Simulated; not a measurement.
# ClFH2MgO: two geometries relaxed

Are the two ends of the reaction (exchange4) separate minima, and which lies lower? Each is relaxed from a guess. Meant to form: Mg1–F5, H4–O2; to break: Mg1–O2, H4–F5. The start is a guess near the saddle point, from which both ends are pulled out.

All numbers below are computed with an electronic-structure code (UHF/def2-SVP).

### Step 1. The system as given

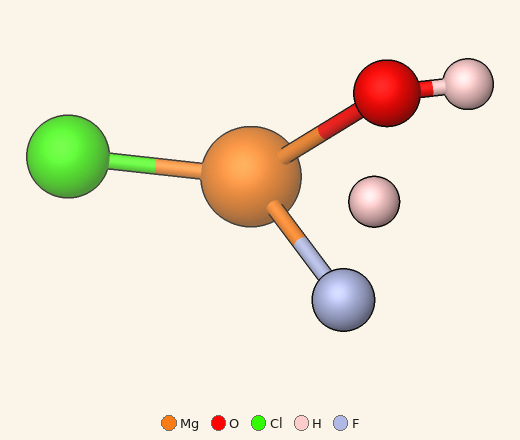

The starting structure, seen from a chosen angle (magnesium orange, oxygen red, chlorine green, hydrogen pink, fluorine light blue).

Structure file:

```xyz
6

Mg   -0.8759   -0.9285   -0.1651
O     1.0283    0.2240    0.7756
Cl   -0.8161   -2.2812   -1.7976
H     0.2970    1.0014    0.0844
F    -0.6570    1.3764   -0.5502
H     1.0236    0.6078    1.6529
```

### Step 2. A restrained relaxation towards end A

Springs on the bonds that form and break draw the guess towards this end; the thresholds are loose.

Input file input.yaml:

```yaml
crystal:
  periodic: [false, false, false]
  atoms:
    - { symbol: Mg, position_ang: [-0.8759, -0.9285, -0.1651] }
    - { symbol: O, position_ang: [1.0283, 0.224, 0.7756] }
    - { symbol: Cl, position_ang: [-0.8161, -2.2812, -1.7976] }
    - { symbol: H, position_ang: [0.297, 1.0014, 0.0844] }
    - { symbol: F, position_ang: [-0.657, 1.3764, -0.5502] }
    - { symbol: H, position_ang: [1.0236, 0.6078, 1.6529] }
magnetization:
  spin_polarized: true
basis:
  gaussian: { orbitals: def2-SVP }
hamiltonian:
  xc: hf
relax:
  f_tol: 0.15
  max_steps: 25
  restrain:
    - { distance: [0, 4], at: 3.28, k: 30.0 }
    - { distance: [3, 1], at: 2.27, k: 30.0 }
    - { distance: [0, 1], at: 2.07, k: 30.0 }
    - { distance: [3, 4], at: 0.88, k: 30.0 }
```

Started as:

```console
dft run input.yaml --threads 2 --pin off --max-ram 3072MiB --backend cpu --events-out ev --progress --plain --runs-dir out
```

Standard output:

```text
Warning: RAYON_NUM_THREADS=2 ignored (pool sized by the plan → 2); use --threads N
The last accepted step is kept in <dir> (removed where the run ends without a failure and the disk answers)
Engine: dft, aarch64-unknown-linux-gnu
Functional definition: HF
  exchange = exact_x
  correlation = 0
712 factors; integrals over basis functions are off by at most 2.4e-4 eV
mean field evaluation 1: about -22699.5203 eV, gradient 2.8e1 eV
mean field evaluation 2: about -22699.5308 eV, gradient 2.8e1 eV
mean field evaluation 4: about -22702.7108 eV, gradient 1.4e0 eV
mean field evaluation 8: about -22702.7309 eV, gradient 8.7e-4 eV
mean field -22702.73094184 eV, -834.3099736489 hartree, gradient 1.5e-5 eV, S^2 0.000000; 0 other end points of the search recorded, 0 dependent functions left out
the calculation of the forces begins
reference -22702.73094184 eV, -834.3099736489 hartree; 24, 24 occupied and 50, 50 virtual orbitals, 712 factors
relax step   1: F+E_penalty+E_count = -22702.73094184 eV  Δ(F+E_penalty+E_count) = +0.000e0 eV  max|allowed force component| = 3.459e0 eV/Å  E_restraint = 31.39825146 eV  max|allowed force component, restraints' pulls added| = 2.437e1 eV/Å  Δτ_max = 0.0000 Å  (31 SCF iters, accepted)
  distance Mg 0 - F 4 = 2.3471 Å
  distance H 3 - O 1 = 1.2716 Å
  distance Mg 0 - O 1 = 2.4164 Å
  distance H 3 - F 4 = 1.2056 Å
these checks for a lower state are left out or cut short: starts, cluster_reference, orbital_swaps, neighbouring_geometries, increment
712 factors; integrals over basis functions are off by at most 2.6e-4 eV
mean field evaluation 16: about -22702.3296 eV, gradient 5.4e-5 eV
mean field -22702.32959821 eV, -834.2952245426 hartree, gradient 1.1e-5 eV, S^2 0.000000; 0 other end points of the search recorded, 0 dependent functions left out
the calculation of the forces begins
reference -22702.32959821 eV, -834.2952245426 hartree; 24, 24 occupied and 50, 50 virtual orbitals, 712 factors
relax step   2: F+E_penalty+E_count = -22702.32959821 eV  Δ(F+E_penalty+E_count) = +4.013e-1 eV  max|allowed force component| = 3.133e0 eV/Å  E_restraint = 14.43143029 eV  max|allowed force component, restraints' pulls added| = 1.736e1 eV/Å  Δτ_max = 0.1940 Å  (34 SCF iters, accepted)
  distance Mg 0 - F 4 = 2.6731 Å
  distance H 3 - O 1 = 1.5661 Å
  distance Mg 0 - O 1 = 2.3189 Å
  distance H 3 - F 4 = 1.0708 Å
these checks for a lower state are left out or cut short: starts, cluster_reference, orbital_swaps, neighbouring_geometries, increment
712 factors; integrals over basis functions are off by at most 2.7e-4 eV
mean field -22702.56541770 eV, -834.3038907491 hartree, gradient 8.7e-6 eV, S^2 0.000000; 0 other end points of the search recorded, 0 dependent functions left out
the calculation of the forces begins
reference -22702.56541770 eV, -834.3038907491 hartree; 24, 24 occupied and 50, 50 virtual orbitals, 712 factors
relax step   3: F+E_penalty+E_count = -22702.56541770 eV  Δ(F+E_penalty+E_count) = -2.358e-1 eV  max|allowed force component| = 3.023e0 eV/Å  E_restraint = 4.92105540 eV  max|allowed force component, restraints' pulls added| = 1.020e1 eV/Å  Δτ_max = 0.1946 Å  (36 SCF iters, accepted)
  distance Mg 0 - F 4 = 2.8920 Å
  distance H 3 - O 1 = 1.8801 Å
  distance Mg 0 - O 1 = 2.2235 Å
  distance H 3 - F 4 = 0.9237 Å
these checks for a lower state are left out or cut short: starts, cluster_reference, orbital_swaps, neighbouring_geometries, increment
712 factors; integrals over basis functions are off by at most 2.4e-4 eV
mean field evaluation 32: about -22702.8236 eV, gradient 5.0e-5 eV
mean field -22702.82357899 eV, -834.3133780013 hartree, gradient 8.9e-6 eV, S^2 0.000000; 0 other end points of the search recorded, 0 dependent functions left out
the calculation of the forces begins
reference -22702.82357899 eV, -834.3133780013 hartree; 24, 24 occupied and 50, 50 virtual orbitals, 712 factors
relax step   4: F+E_penalty+E_count = -22702.82357899 eV  Δ(F+E_penalty+E_count) = -2.582e-1 eV  max|allowed force component| = 3.580e0 eV/Å  E_restraint = 0.40452538 eV  max|allowed force component, restraints' pulls added| = 5.830e0 eV/Å  Δτ_max = 0.1941 Å  (35 SCF iters, accepted)
  distance Mg 0 - F 4 = 3.1479 Å
  distance H 3 - O 1 = 2.1752 Å
  distance Mg 0 - O 1 = 2.0681 Å
  distance H 3 - F 4 = 0.8570 Å
these checks for a lower state are left out or cut short: starts, cluster_reference, orbital_swaps, neighbouring_geometries, increment
712 factors; integrals over basis functions are off by at most 2.4e-4 eV
mean field -22703.26614069 eV, -834.3296418439 hartree, gradient 9.2e-6 eV, S^2 0.000000; 0 other end points of the search recorded, 0 dependent functions left out
the calculation of the forces begins
reference -22703.26614069 eV, -834.3296418439 hartree; 24, 24 occupied and 50, 50 virtual orbitals, 712 factors
relax step   5: F+E_penalty+E_count = -22703.26614069 eV  Δ(F+E_penalty+E_count) = -4.426e-1 eV  max|allowed force component| = 2.140e0 eV/Å  E_restraint = 0.09423167 eV  max|allowed force component, restraints' pulls added| = 1.262e0 eV/Å  Δτ_max = 0.1943 Å  (35 SCF iters, accepted)
  distance Mg 0 - F 4 = 3.2837 Å
  distance H 3 - O 1 = 2.2762 Å
  distance Mg 0 - O 1 = 1.9953 Å
  distance H 3 - F 4 = 0.9054 Å
these checks for a lower state are left out or cut short: starts, cluster_reference, orbital_swaps, neighbouring_geometries, increment
712 factors; integrals over basis functions are off by at most 2.9e-4 eV
mean field -22703.33973138 eV, -834.3323462517 hartree, gradient 9.0e-6 eV, S^2 0.000000; 0 other end points of the search recorded, 0 dependent functions left out
the calculation of the forces begins
reference -22703.33973138 eV, -834.3323462517 hartree; 24, 24 occupied and 50, 50 virtual orbitals, 712 factors
relax step   6: F+E_penalty+E_count = -22703.33973138 eV  Δ(F+E_penalty+E_count) = -7.359e-2 eV  max|allowed force component| = 2.701e0 eV/Å  E_restraint = 0.11646985 eV  max|allowed force component, restraints' pulls added| = 2.767e0 eV/Å  Δτ_max = 0.1947 Å  (35 SCF iters, accepted)
  distance Mg 0 - F 4 = 3.2869 Å
  distance H 3 - O 1 = 2.2599 Å
  distance Mg 0 - O 1 = 1.9854 Å
  distance H 3 - F 4 = 0.9015 Å
these checks for a lower state are left out or cut short: starts, cluster_reference, orbital_swaps, neighbouring_geometries, increment
712 factors; integrals over basis functions are off by at most 2.4e-4 eV
mean field -22703.50684047 eV, -834.3384873976 hartree, gradient 7.8e-6 eV, S^2 0.000000; 0 other end points of the search recorded, 0 dependent functions left out
the calculation of the forces begins
reference -22703.50684047 eV, -834.3384873976 hartree; 24, 24 occupied and 50, 50 virtual orbitals, 712 factors
relax step   7: F+E_penalty+E_count = -22703.50684047 eV  Δ(F+E_penalty+E_count) = -1.671e-1 eV  max|allowed force component| = 1.774e0 eV/Å  E_restraint = 0.11695494 eV  max|allowed force component, restraints' pulls added| = 7.441e-1 eV/Å  Δτ_max = 0.1997 Å  (34 SCF iters, accepted)
  distance Mg 0 - F 4 = 3.2749 Å
  distance H 3 - O 1 = 2.2603 Å
  distance Mg 0 - O 1 = 1.9862 Å
  distance H 3 - F 4 = 0.9055 Å
these checks for a lower state are left out or cut short: starts, cluster_reference, orbital_swaps, neighbouring_geometries, increment
712 factors; integrals over basis functions are off by at most 2.5e-4 eV
mean field evaluation 64: about -22703.5446 eV, gradient 5.0e-5 eV
mean field -22703.54456801 eV, -834.3398738590 hartree, gradient 7.7e-6 eV, S^2 0.000000; 0 other end points of the search recorded, 0 dependent functions left out
the calculation of the forces begins
reference -22703.54456801 eV, -834.3398738590 hartree; 24, 24 occupied and 50, 50 virtual orbitals, 712 factors
relax step   8: F+E_penalty+E_count = -22703.54456801 eV  Δ(F+E_penalty+E_count) = -3.773e-2 eV  max|allowed force component| = 1.661e0 eV/Å  E_restraint = 0.15268261 eV  max|allowed force component, restraints' pulls added| = 2.375e0 eV/Å  Δτ_max = 0.1974 Å  (34 SCF iters, accepted)
  distance Mg 0 - F 4 = 3.2743 Å
  distance H 3 - O 1 = 2.2815 Å
  distance Mg 0 - O 1 = 1.9858 Å
  distance H 3 - F 4 = 0.9341 Å
these checks for a lower state are left out or cut short: starts, cluster_reference, orbital_swaps, neighbouring_geometries, increment
712 factors; integrals over basis functions are off by at most 2.4e-4 eV
mean field -22703.62150683 eV, -834.3427013088 hartree, gradient 2.2e-5 eV, S^2 0.000000; 0 other end points of the search recorded, 0 dependent functions left out
the calculation of the forces begins
reference -22703.62150683 eV, -834.3427013088 hartree; 24, 24 occupied and 50, 50 virtual orbitals, 712 factors
relax step   9: F+E_penalty+E_count = -22703.62150683 eV  Δ(F+E_penalty+E_count) = -7.694e-2 eV  max|allowed force component| = 1.933e0 eV/Å  E_restraint = 0.11914565 eV  max|allowed force component, restraints' pulls added| = 1.782e-1 eV/Å  Δτ_max = 0.1718 Å  (33 SCF iters, accepted)
  distance Mg 0 - F 4 = 3.2753 Å
  distance H 3 - O 1 = 2.2595 Å
  distance Mg 0 - O 1 = 1.9836 Å
  distance H 3 - F 4 = 0.8986 Å
these checks for a lower state are left out or cut short: starts, cluster_reference, orbital_swaps, neighbouring_geometries, increment
712 factors; integrals over basis functions are off by at most 2.4e-4 eV
mean field -22703.62695040 eV, -834.3429013561 hartree, gradient 1.1e-5 eV, S^2 0.000000; 0 other end points of the search recorded, 0 dependent functions left out
the calculation of the forces begins
reference -22703.62695040 eV, -834.3429013561 hartree; 24, 24 occupied and 50, 50 virtual orbitals, 712 factors
relax step  10: F+E_penalty+E_count = -22703.62695040 eV  Δ(F+E_penalty+E_count) = -5.444e-3 eV  max|allowed force component| = 2.398e0 eV/Å  E_restraint = 0.11671389 eV  max|allowed force component, restraints' pulls added| = 6.408e-1 eV/Å  Δτ_max = 0.0818 Å  (28 SCF iters, accepted)
  distance Mg 0 - F 4 = 3.2744 Å
  distance H 3 - O 1 = 2.2587 Å
  distance Mg 0 - O 1 = 1.9841 Å
  distance H 3 - F 4 = 0.8954 Å
these checks for a lower state are left out or cut short: starts, cluster_reference, orbital_swaps, neighbouring_geometries, increment
712 factors; integrals over basis functions are off by at most 3.1e-4 eV
mean field -22703.49526245 eV, -834.3380619132 hartree, gradient 1.0e-5 eV, S^2 0.000000; 0 other end points of the search recorded, 0 dependent functions left out
the calculation of the forces begins
reference -22703.49526245 eV, -834.3380619132 hartree; 24, 24 occupied and 50, 50 virtual orbitals, 712 factors
relax step  11: F+E_penalty+E_count = -22703.49526245 eV  Δ(F+E_penalty+E_count) = +1.317e-1 eV  max|allowed force component| = 2.615e0 eV/Å  E_restraint = 0.10506640 eV  max|allowed force component, restraints' pulls added| = 2.615e0 eV/Å  Δτ_max = 0.1955 Å  (33 SCF iters, rejected (line search))
  distance Mg 0 - F 4 = 3.2735 Å
  distance H 3 - O 1 = 2.2578 Å
  distance Mg 0 - O 1 = 1.9936 Å
  distance H 3 - F 4 = 0.9112 Å
these checks for a lower state are left out or cut short: starts, cluster_reference, orbital_swaps, neighbouring_geometries, increment
712 factors; integrals over basis functions are off by at most 2.5e-4 eV
mean field evaluation 96: about -22703.6312 eV, gradient 2.7e-5 eV
mean field -22703.63120650 eV, -834.3430577651 hartree, gradient 2.6e-5 eV, S^2 0.000000; 0 other end points of the search recorded, 0 dependent functions left out
the calculation of the forces begins
reference -22703.63120650 eV, -834.3430577651 hartree; 24, 24 occupied and 50, 50 virtual orbitals, 712 factors
relax step  12: F+E_penalty+E_count = -22703.63120650 eV  Δ(F+E_penalty+E_count) = -4.256e-3 eV  max|allowed force component| = 2.419e0 eV/Å  E_restraint = 0.11775897 eV  max|allowed force component, restraints' pulls added| = 6.302e-1 eV/Å  Δτ_max = 0.0266 Å  (27 SCF iters, accepted)
  distance Mg 0 - F 4 = 3.2740 Å
  distance H 3 - O 1 = 2.2583 Å
  distance Mg 0 - O 1 = 1.9837 Å
  distance H 3 - F 4 = 0.8952 Å
these checks for a lower state are left out or cut short: starts, cluster_reference, orbital_swaps, neighbouring_geometries, increment
712 factors; integrals over basis functions are off by at most 2.6e-4 eV
mean field -22703.64225511 eV, -834.3434637940 hartree, gradient 2.6e-5 eV, S^2 0.000000; 0 other end points of the search recorded, 0 dependent functions left out
the calculation of the forces begins
reference -22703.64225511 eV, -834.3434637940 hartree; 24, 24 occupied and 50, 50 virtual orbitals, 712 factors
relax step  13: F+E_penalty+E_count = -22703.64225511 eV  Δ(F+E_penalty+E_count) = -1.105e-2 eV  max|allowed force component| = 1.849e0 eV/Å  E_restraint = 0.11864280 eV  max|allowed force component, restraints' pulls added| = 2.037e-2 eV/Å  Δτ_max = 0.0794 Å  (34 SCF iters, accepted)
  distance Mg 0 - F 4 = 3.2726 Å
  distance H 3 - O 1 = 2.2582 Å
  distance Mg 0 - O 1 = 1.9845 Å
  distance H 3 - F 4 = 0.9002 Å
712 factors; integrals over basis functions are off by at most 2.6e-4 eV
mean field -22703.64225511 eV, -834.3434637940 hartree, gradient 2.6e-5 eV, S^2 0.000000; 1 other end points of the search recorded, 0 dependent functions left out
the calculation of the forces begins
reference -22703.64225511 eV, -834.3434637940 hartree; 24, 24 occupied and 50, 50 virtual orbitals, 712 factors
Total energy: -22703.64225511 eV, -834.3434637940 hartree
Atom 0 at    -0.186460    -1.187427    -0.281057 Å, force     1.063704     1.849301     1.621104 eV/Å
Atom 1 at     0.658518     0.073314     0.997568 Å, force    -1.188567    -1.327641    -1.811447 eV/Å
Atom 2 at    -1.059753    -2.742271    -1.565401 Å, force    -0.002127    -0.020367    -0.010308 eV/Å
Atom 3 at    -0.018414     1.924647    -0.104106 Å, force     0.438161    -0.348174     0.693238 eV/Å
Atom 4 at    -0.507441     2.018583    -0.854053 Å, force    -0.308857    -0.146382    -0.480064 eV/Å
Atom 5 at     1.113450    -0.086946     1.807050 Å, force    -0.002313    -0.006738    -0.012523 eV/Å
Dipole moment:     0.319059    -0.041032     0.505876 e Å
```

It took 11 s on 2 threads of Arm Neoverse V2, shared host; peak memory 0.15 GiB.

The steps of the relaxation:

| step | energy from step 1 (eV) | largest force component (eV/Å) |
| --- | --- | --- |
| 1 | 0.0000 | 3.4594 |
| 2 | 0.4013 | 3.1329 |
| 3 | 0.1655 | 3.0232 |
| 4 | -0.0926 | 3.5801 |
| 5 | -0.5352 | 2.1401 |
| 6 | -0.6088 | 2.7014 |
| 7 | -0.7759 | 1.7744 |
| 8 | -0.8136 | 1.6607 |
| 9 | -0.8906 | 1.9332 |
| 10 | -0.8960 | 2.3982 |
| 11x | -0.7643 | 2.6149 |
| 12 | -0.9003 | 2.4194 |
| 13 | -0.9113 | 1.8493 |

Step 1 is the start. 1 step was tried and not accepted (marked x). Energies and forces in the table leave out the springs, which the log lists apart; the run stops on the force with the springs' pull added.

After: Bond lengths: Mg1–O2 1.985 Å, Mg1–Cl3 2.198 Å, H4–F5 0.900 Å, O2–H6 0.942 Å. Angles: Mg1–O2–H6 130.6°, O2–Mg1–Cl3 174.4°.

Pairs that crossed the distance rule for bonds on the way: came closer H4–F5; moved apart Mg1–F5.

### Step 3. Relaxing end A

It starts where the restrained run ended.

Input file input.yaml:

```yaml
crystal:
  periodic: [false, false, false]
  atoms:
    - { symbol: Mg, position_ang: [-0.18646, -1.187427, -0.281057] }
    - { symbol: O, position_ang: [0.658518, 0.073314, 0.997568] }
    - { symbol: Cl, position_ang: [-1.059753, -2.742271, -1.565401] }
    - { symbol: H, position_ang: [-0.018414, 1.924647, -0.104106] }
    - { symbol: F, position_ang: [-0.507441, 2.018583, -0.854053] }
    - { symbol: H, position_ang: [1.11345, -0.086946, 1.80705] }
magnetization:
  spin_polarized: true
basis:
  gaussian: { orbitals: def2-SVP }
hamiltonian:
  xc: hf
relax:
  f_tol: 0.03
  max_steps: 50
```

Started as:

```console
dft run input.yaml --threads 2 --pin off --max-ram 3072MiB --backend cpu --events-out ev --progress --plain --runs-dir out
```

Standard output, shortened:

```text
Warning: RAYON_NUM_THREADS=2 ignored (pool sized by the plan → 2); use --threads N
[...]
Functional definition: HF
[...]
706 factors; integrals over basis functions are off by at most 2.8e-4 eV
[...]
mean field -22703.64228479 eV, -834.3434648844 hartree, gradient 7.7e-6 eV, S^2 0.000000; 0 other end points of the search recorded, 0 dependent functions left out
[...]
reference -22703.64228479 eV, -834.3434648844 hartree; 24, 24 occupied and 50, 50 virtual orbitals, 706 factors
relax step   1: F+E_penalty+E_count = -22703.64228479 eV  Δ(F+E_penalty+E_count) = +0.000e0 eV  max|allowed force component| = 1.849e0 eV/Å  Δτ_max = 0.0000 Å  (32 SCF iters, accepted)
[...]
relax step   7: F+E_penalty+E_count = -22704.50267013 eV  Δ(F+E_penalty+E_count) = -3.053e-2 eV  max|allowed force component| = 3.307e-1 eV/Å  Δτ_max = 0.0612 Å  (26 SCF iters, accepted)
[...]
relax step  13: F+E_penalty+E_count = -22704.53054266 eV  Δ(F+E_penalty+E_count) = -5.599e-4 eV  max|allowed force component| = 4.360e-2 eV/Å  Δτ_max = 0.0144 Å  (28 SCF iters, accepted)
[...]
relax step  19: F+E_penalty+E_count = -22705.27591592 eV  Δ(F+E_penalty+E_count) = -1.866e-1 eV  max|allowed force component| = 8.371e-1 eV/Å  Δτ_max = 0.1985 Å  (33 SCF iters, accepted)
[...]
relax step  25: F+E_penalty+E_count = -22705.45474772 eV  Δ(F+E_penalty+E_count) = -4.398e-3 eV  max|allowed force component| = 1.560e-1 eV/Å  Δτ_max = 0.0387 Å  (28 SCF iters, accepted)
relax step  26: F+E_penalty+E_count = -22705.45385860 eV  Δ(F+E_penalty+E_count) = +8.891e-4 eV  max|allowed force component| = 4.039e-1 eV/Å  Δτ_max = 0.0965 Å  (28 SCF iters, rejected (line search))
relax step  27: F+E_penalty+E_count = -22705.46163394 eV  Δ(F+E_penalty+E_count) = -6.886e-3 eV  max|allowed force component| = 6.849e-2 eV/Å  Δτ_max = 0.0463 Å  (26 SCF iters, accepted)
```

[end of part 1 of 2]
